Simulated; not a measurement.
# States layer by layer in P/Ni(111)

The density of states of P/Ni(111), projected onto the atoms of each layer (PBE, 6 × 6 k-points in the plane). Symbols along the top name the layers, the dashed line is the Fermi level. The brightest or darkest 1 % of values share one colour.

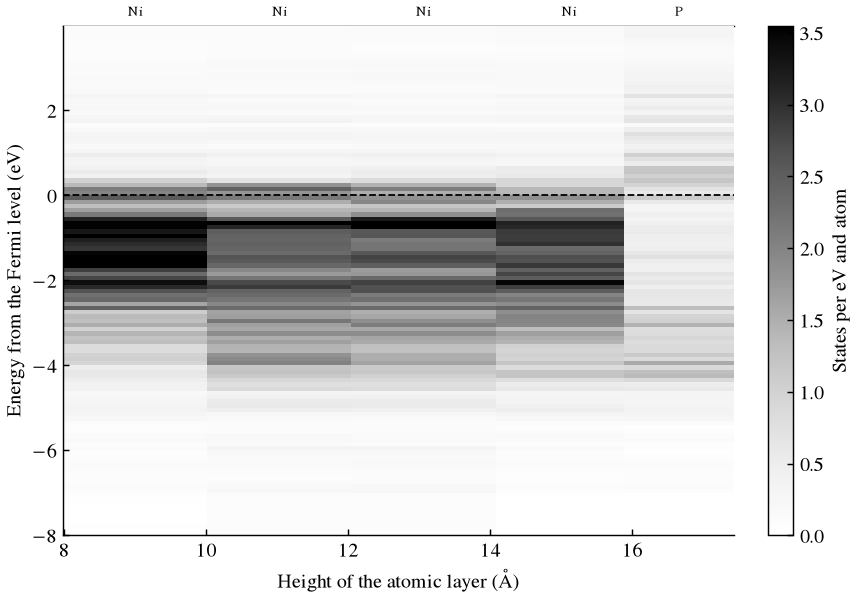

Within 1 eV of the Fermi level the Ni layer at 9.0 Å has the most states, 1.77 per eV and atom, and the P layer at 16.7 Å (one atom a cell, where full layers have four) the fewest, 0.72. There is one P atom to 21.5 Å² of surface. P sits on the upper face alone, in fcc hollows; whether it would rather sit elsewhere isn't told here. The lower face is bare.

Values given without a source come from calculations.

Run time: 6 min on 4 threads of Arm Neoverse V2, shared host (relaxation of atoms and DOS, PBE, spin-polarised, Ni16P, 17 atoms, k-mesh 6×6×1, cutoff 420 eV).
